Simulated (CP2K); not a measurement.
# Core excitations of urea at the O K edge

Urea (CH₄N₂O) as a free molecule: its O 1s excitations, computed by linear-response time-dependent DFT in CP2K (PBE with 45 % exact exchange, aug-cc-pVDZ basis) at a relaxed geometry; the core level is corrected by the GW2X method. Each line is drawn as a Gaussian of 0.4 eV full width. The dashed line marks the ionisation threshold.

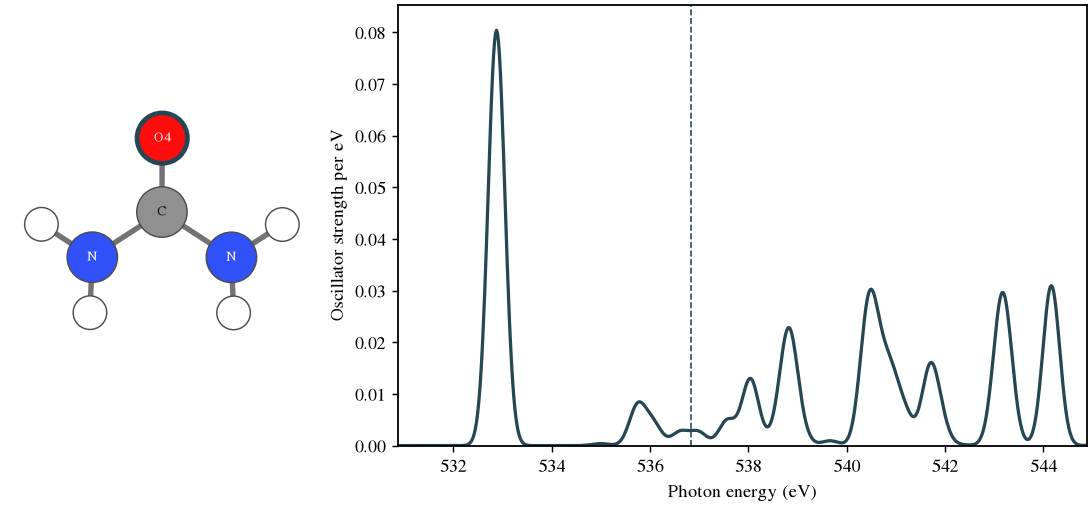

The first maximum lies at 532.9 eV, 3.9 eV below the threshold at 536.8 eV. Vibrations and relativity are left out; lines and thresholds can be off by up to about 3 eV. Above the threshold the continuum is cut into single lines by the finite basis, so their positions mean little.

Measured cost: 12 s on 2 threads of Arm Neoverse V1, shared host (CP2K, core-level spectrum, PBEh(45%), all-electron, CH4N2O, 8 atoms, basis aug-cc-pVDZ).
